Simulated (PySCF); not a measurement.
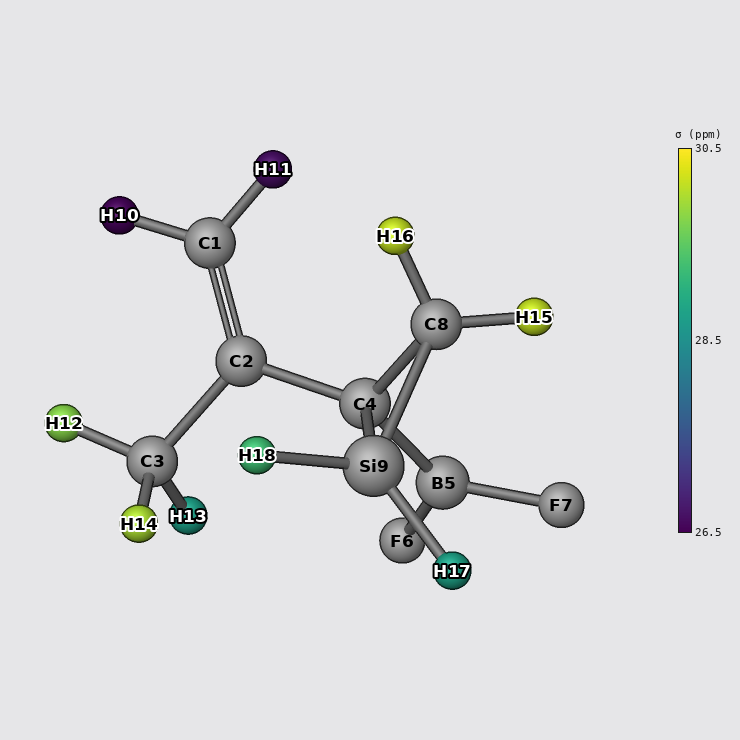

Atoms are coloured by their isotropic NMR shieldings (H only, the others grey). The geometry was computed by an optimisation with GFN2-xTB. No frequency run is at hand to confirm it as a minimum. Properties computed with GIAO PBE0/pcSseg-1 NMR shielding, non-relativistic, gas phase (PySCF 2.14.0).

> Which H atom is the most shielded (lowest chemical shift)?

H15, H16 (30.14 ppm).

> Which H atom is the least shielded (highest chemical shift)?

H10 (26.55 ppm).

> How wide is the range of H shifts?

3.59 ppm.

Give the isotropic NMR shieldings of the H atoms atom by atom.

```
atom  σ (ppm)
 H10    26.55
 H11    26.66
 H12    29.78
 H13    28.77
 H14    30.00
 H15    30.14
 H16    30.14
 H17    28.81
 H18    29.27
```

The geometry is semi-empirical. Around B, Si such bond lengths and angles can be off by a tenth of an ångström or more and by several degrees, and values that hang on the shape move with them.

Timing: the PBE0/pcSseg-1 NMR shielding run behind this (18 atoms in its input) took 77 s on one thread of Arm Neoverse N1, with a peak memory of 0.84 GiB. The host was shared with other jobs.
